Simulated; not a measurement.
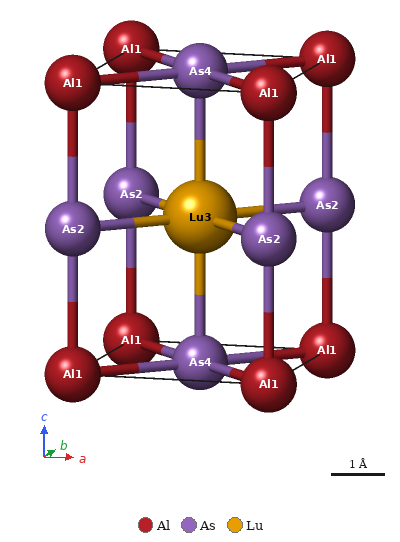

*The structure as given in the input (ball-and-stick view of the cell of the calculation, seen slightly off an axis; atoms are numbered from 1 in the order of the input). An atom can appear more than once, as a periodic image.*

LuAlAs$_{2}$: Wannier-function calculation (part 1 of 2)

System: LuAlAs$_{2}$ (P4/mmm, 4 atoms in the cell).
Method: maximally localised Wannier functions of PBE bands, plane waves, PAW, no spin polarisation.

The structure was built on a prototype by a generator; it need not be a known phase. The geometry comes from this level: r2SCAN. It belongs to a series of runs on one base structure; here: anion s p. Figures and captions count atoms from 1; the log counts them from 0 in places.

Input file:
```yaml
crystal:
  lattice:
    - [3.8827437413, 0.0, 0.0]
    - [0.0, 3.8827437413, 0.0]
    - [0.0, 0.0, 5.6197689247]
  atoms:
    - { symbol: Al, position: [0.0, 0.0, 0.0] }
    - { symbol: As, position: [0.0, 0.0, 0.5] }
    - { symbol: Lu, position: [0.5, 0.5, 0.5] }
    - { symbol: As, position: [0.5, 0.5, 0.0] }
kpoints:
  mp_grid: { grid: [6, 6, 4] }
  band_path:
    path:
      - [[0.0, 0.0, 0.0], [1.827131311977e-51, 0.5, 0.0], [0.5, 0.5, 0.0], [0.0, 0.0, 0.0], [0.0, 0.0, 0.5], [1.827131311977e-51, 0.5, 0.5], [0.5, 0.5, 0.5], [0.0, 0.0, 0.5]]
      - [[1.827131311977e-51, 0.5, 0.0], [1.827131311977e-51, 0.5, 0.5]]
      - [[0.5, 0.5, 0.0], [0.5, 0.5, 0.5]]
    npoints: 10
hamiltonian:
  xc: pbe
scf:
  occupations: { method: fermi_dirac, width: 0.02 }
  n_extra_bands: 6
output:
  forces: false
  stress: false
  eigenvalues: true
  wannier:
    kmesh: [4, 4, 2]
    projections: [{ species: As, l: s, shell: 4 }, { species: As, l: p, shell: 4 }]
    minimise: true
    write_hr: true
    conv_tol: 1.0e-08
    max_iter: 3000
  write_density: true
  write_potential: true
  elf: true
  volumetric_format: npy
```

File wannier.win:
```
! dft wannier90 interface
! projections by site (counted from 0) and shell: 1 4S, 3 4S, 1 4P, 3 4P
! states of the run's bands (counted from 1): 15-16, combinations of 17-31
! their least projectability: 0.7514
num_bands = 8
num_wann  = 8
num_iter  = 2000
conv_tol = 1e-8
conv_window = 5
guiding_centres = true
write_hr = true

begin unit_cell_cart
Ang
             3.8827437413                      0.0                      0.0
                      0.0             3.8827437413                      0.0
                      0.0                      0.0             5.6197689247
end unit_cell_cart

begin atoms_frac
Al                       0.0                      0.0                      0.0
As                       0.0                      0.0                      0.5
Lu                       0.5                      0.5                      0.5
As                       0.5                      0.5                      0.0
end atoms_frac

mp_grid = 4 4 2
```

Machine: 4 threads of Arm Neoverse V2, 24 GiB of memory available, shared host.

Run as:
```bash
dft run input.yaml --threads 4 --pin off --max-ram 3686MiB --backend cpu --events-out ev --progress --plain --runs-dir out
```

The program's output:
```
Lu: projections on atomic orbitals take those of the free atom [Kr 4d10] 4f14 5s2 5p6 5d1 6s2, of charge +0.00 (hamiltonian.pseudopotentials.projection_atoms); the dataset's partial waves leave at most 5.1e-5 of an orbital's norm unspanned inside its sphere
scf.n_extra_bands = 6 over 29 filled bands (N_el = 58.0): the run solves 35 bands
Engine: dft, aarch64-unknown-linux-gnu
Pseudopotentials: kind: paw
Pseudopotential: Al, paw, valence charge 3, recommended cutoff 420 eV (normal), Al.paw
Pseudopotential: As, paw, valence charge 15, recommended cutoff 420 eV (normal), As.paw
Pseudopotential: Lu, paw, valence charge 25, recommended cutoff 420 eV (normal), Lu.paw
Functional definition: PBE
  parameter kappa = 0.804
  parameter beta = 0.06672455060314922
  exchange = pbe_x(kappa = kappa, mu = beta*pi^2/3)
  correlation = pbe_c(beta = beta)
Crystal: 4 atoms, lattice volume = 84.722 Å³
Basis set: ecut = 420 eV, 1675 PW (Γ)
Bands: 35, of which v1, the nominal top of the filled ones, is band 29 counted from 1 (28 counted from 0)
Symmetry: 16 space group operations
Space group: P4/mmm (ITA 123), of the structure as read, at distance tolerance 4.4e-5 Å
k-points: 30 of 144
Non-local potential: Al, projectors of the file, l = 0: 2, l = 1: 2, l = 2: 1
Non-local potential: As, projectors of the file, l = 0: 2, l = 1: 2, l = 2: 3, l = 3: 1
Non-local potential: Lu, projectors of the file, l = 0: 3, l = 1: 2, l = 2: 2, l = 3: 3
PAW form: soft (Blöchl's): semilocal exchange-correlation on the pseudo side does not see the compensation charge
PAW one-centre angular grid: Al, 110 points (default); XC on 64 Gauss nodes
PAW one-centre angular grid: As, 590 points (default); XC on 64 Gauss nodes
PAW one-centre angular grid: Lu, 590 points (default); XC on 64 Gauss nodes
Initial density: superposition of atomic densities (neutral atoms: chi_scale 0, normalization atom), corrected by the library's trained network
Initial wavefunctions: pseudopotential atomic-orbital guess
Functional: x = pbe(κ = 0.804, μ = 0.2195149727645171), c = pbe(β = 0.06672455060314922)
SCF iter   1: F=—  HF=-24984.956979 eV  |F-HF|=—  |Δ(HF+E_count)|=         —  Δρ=2.01e-3  dr2=3.96e-3  ethr=1.77e-3  ⟨swp⟩=6.5  Hψ=4785  notcnv=0  defer=1
preconditioner: auto → Resta (q_TF=auto, 2.561 Å⁻¹)  ε∞=8.7  [insulator: Δε(μ)=0.064 eV  Ē_g=7.947 eV  σ=0.020 eV  W_gap=0.64  n_scr=28 (ndim 8)  ℏωp=22.1 eV  f_vac=0.000  D(μ)=1.14/eV (n_scr^D=2)  ε∞_Penn≈8.7]
SCF iter   2: F=—  HF=-24984.954915 eV  |F-HF|=—  |Δ(HF+E_count)|=   2.06e-3  Δρ=1.10e-3  dr2=1.05e-3  ethr=6.83e-6  ⟨swp⟩=3.0  Hψ=2787  notcnv=0  defer=34
SCF iter   3: F=—  HF=-24984.955036 eV  |F-HF|=—  |Δ(HF+E_count)|=   1.21e-4  Δρ=4.67e-4  dr2=1.58e-4  ethr=1.81e-6  ⟨swp⟩=3.0  Hψ=2132  notcnv=0  defer=34
SCF iter   4: F=—  HF=-24984.954869 eV  |F-HF|=—  |Δ(HF+E_count)|=   1.67e-4  Δρ=1.97e-4  dr2=2.41e-5  ethr=2.73e-7  ⟨swp⟩=3.0  Hψ=2507  notcnv=0  defer=34
SCF iter   5: F=—  HF=-24984.954870 eV  |F-HF|=—  |Δ(HF+E_count)|=   1.30e-6  Δρ=7.83e-5  dr2=4.65e-6  ethr=4.15e-8  ⟨swp⟩=2.8  Hψ=1793  notcnv=0  defer=34
SCF iter   6: F=—  HF=-24984.954871 eV  |F-HF|=—  |Δ(HF+E_count)|=   2.44e-7  Δρ=1.77e-5  dr2=3.11e-7  ethr=8.02e-9  ⟨swp⟩=2.0  Hψ=1730  notcnv=0  defer=34
SCF iter   7: F=-24984.954870 eV  HF=-24984.954871 eV  |F-HF|=1.35e-8  |Δ(HF+E_count)|=   1.15e-8  Δρ=7.70e-6  dr2=5.86e-8  ethr=1.72e-10  ⟨swp⟩=9.2  Hψ=4635  notcnv=0
SCF 1 converged in 7 iterations: F = -24984.954870 eV  dr2 = 5.86e-8
  greatest PAW one-centre occupation: 0.999 electrons in one spin orbital (limit 2), on the As atom at site 3 (counted from 0), in its partial waves of l = 2
```

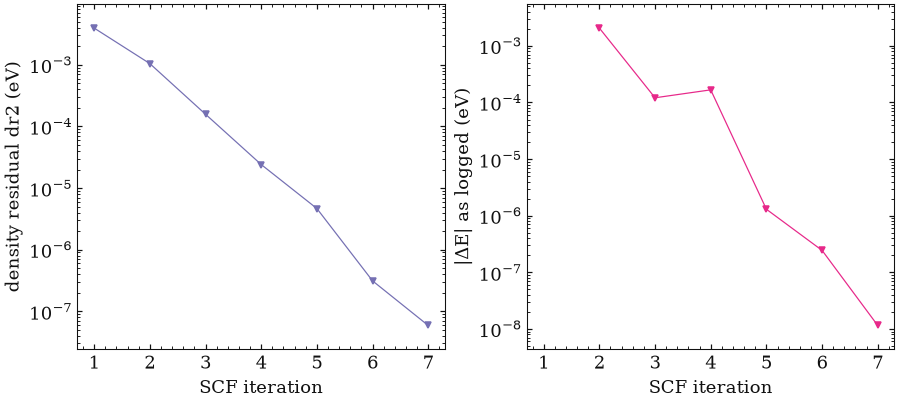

*Convergence of the self-consistent field: density residual dr2 and size of the energy change against the SCF iteration.*

The residual falls at every step.

```
NSCF: frozen V_eff on 93 k-points
NSCF: frozen V_eff on 15 k-points
the Wannier pass solved 15 of the 32 points of its mesh, and has the states at the others by symmetry: states obtained by the crystal's operations at points that were solved too leave a residual of 2.90e-13 eV (read by the count's bands and the next), within 1.67e-5 eV
NSCF: frozen V_eff on 15 k-points
the Wannier pass solved 15 of the 32 points of its mesh, and has the states at the others by symmetry: states obtained by the crystal's operations at points that were solved too leave a residual of 2.92e-13 eV (read by the count's bands and the next), within 1.67e-5 eV
SCF converged after 7 iterations
Free energy (F): -24984.954870 eV
Harris-Foulkes:  -24984.954871 eV  (|F-HF|=1.35e-8)
Internal energy: -24984.952872 eV  (E = F + TS)
E sigma→0 (E₀):  -24984.953871 eV
Entropy (-TS):   -0.001999 eV (-0.500 meV/atom)
Fermi energy:    11.132927 eV
--- Per-component energies (eV) ---
  E_band       = -452.639929
  E_kinetic    = 650.980951
  E_local      = -11370.703864  (includes V_loc(G=0)·N_el)
  E_nonlocal   = -756.416394
  E_hartree    = 5329.296426
  E_xc         = -418.487535
  E_vxc        = -448.759322  (∫ρ·V_xc dr)
  E_paw        = -11511.184283  (= ΣΔE_a)
  E_vpaw       = 813.650162  (= ΣTr[D̂ρ^β])
  E_aug_tail   = 0.000044  (compensation charges beyond the density's cutoff)
  E_ewald      = -6908.438216
  E_smearing   = -0.001999  (= −TS)
  E_closure    = -0.000000  (closes the sum)
  Σ components = -24984.954870   (vs F -24984.954870, Δ=0.00e0)
--- Band table (eV; the first three rows and the last of 30) ---
  k-point 0: bands = ["-44.6182", "-23.5364", "-23.5305", "-23.4715", "-23.4715", "-23.4674", "-23.4615", "-23.4340", "-23.4340", "-23.4080", "-23.3879", "-15.3731", "-15.3163", "-15.3163", "-0.8679", "0.9860", "6.5525", "6.5525", "6.5570", "6.5996", "6.6108", "6.6108", "6.6155", "6.8353", "9.5709", "9.5709", "10.1044", "11.2672", "11.8982", "11.8982", "11.9338", "13.9724", "13.9724", "14.3289", "14.8682"]
  k-point 1: bands = ["-44.6182", "-23.5364", "-23.5305", "-23.4716", "-23.4716", "-23.4684", "-23.4614", "-23.4340", "-23.4340", "-23.4080", "-23.3879", "-15.3733", "-15.3161", "-15.3161", "-0.6203", "0.6913", "6.5323", "6.5526", "6.5526", "6.5992", "6.6152", "6.6152", "6.6154", "7.0351", "9.5956", "9.5956", "9.6745", "11.3459", "11.4737", "11.4737", "11.5903", "14.3455", "14.8072", "14.8072", "15.2963"]
  k-point 2: bands = ["-44.6182", "-23.5364", "-23.5305", "-23.4716", "-23.4716", "-23.4693", "-23.4614", "-23.4340", "-23.4340", "-23.4080", "-23.3879", "-15.3734", "-15.3159", "-15.3159", "-0.0038", "0.0245", "6.5168", "6.5528", "6.5528", "6.5988", "6.6153", "6.6196", "6.6196", "7.9592", "7.9951", "9.6240", "9.6240", "11.1739", "11.1739", "11.4330", "13.0055", "14.3623", "14.5472", "14.9184", "15.6555"]
  k-point 29: bands = ["-44.6141", "-23.5376", "-23.5275", "-23.4720", "-23.4720", "-23.4682", "-23.4607", "-23.4345", "-23.4345", "-23.4074", "-23.3844", "-15.4018", "-15.4018", "-15.3557", "0.9286", "1.6403", "6.3773", "6.5799", "6.5799", "6.6159", "6.6159", "6.6206", "6.6348", "6.9178", "6.9178", "6.9556", "8.6557", "8.8237", "8.8237", "13.2865", "14.1415", "14.1415", "14.5366", "15.0299", "16.7625"]
Wannier search: line search 1 of at most 3000: gauge-dependent spread (as the search counts it) 5.4109198 Å², largest recent change 3.6e-1 Å² and fall left 2.1e-3 Å² against conv_tol 1.0e-8 Å², 0 stops escaped
WARN: [file] 32 periodic images of 32 elements of H(R) lie 4.88e-4 to 1.95e-3 Å beyond their element's nearest image, near the 9.77e-4 Å window within which an element is shared among its images; whether they share it moves the interpolated H(k) by 1.6e-1 eV (Frobenius norm, root mean square over the Brillouin zone); at the model's own mesh points H(k) does not change
```

File rho_z.tsv:
```
# z_ang	rho[e/angstrom^3]
# format = dft-planar-average/11
# lattice	3.882743741	0.000000000	0.000000000
# lattice	0.000000000	3.882743741	0.000000000
# lattice	0.000000000	0.000000000	5.619768925
# sites	4
# site	13	0.000000000	0.000000000	0.000000000
# site	33	0.000000000	0.000000000	2.809884462
# site	71	1.941371871	1.941371871	2.809884462
# site	33	1.941371871	1.941371871	0.000000000
0.000000	1.237486e0
0.140494	1.107009e0
0.280988	8.103041e-1
0.421483	5.230980e-1
0.561977	3.379840e-1
0.702471	2.425091e-1
0.842965	1.926246e-1
0.983460	1.606370e-1
1.123954	1.378145e-1
1.264448	1.234046e-1
1.404942	1.178796e-1
1.545436	1.223715e-1
1.685931	1.403178e-1
1.826425	1.784745e-1
1.966919	2.538519e-1
2.107413	4.070458e-1
2.247908	7.100978e-1
2.388402	1.244480e0
2.528896	1.999657e0
2.669390	2.736895e0
2.809884	3.053300e0
2.950379	2.736895e0
3.090873	1.999657e0
3.231367	1.244480e0
3.371861	7.100978e-1
3.512356	4.070458e-1
3.652850	2.538519e-1
3.793344	1.784745e-1
3.933838	1.403178e-1
4.074332	1.223715e-1
4.214827	1.178796e-1
4.355321	1.234046e-1
4.495815	1.378145e-1
4.636309	1.606370e-1
4.776804	1.926246e-1
4.917298	2.425091e-1
5.057792	3.379840e-1
5.198286	5.230980e-1
5.338780	8.103041e-1
5.479275	1.107009e0
```

The run behind this (4 atoms in its input) needed 4.9 s of wall time on 4 threads of Arm Neoverse V2. The machine was shared, and the program was a development build.
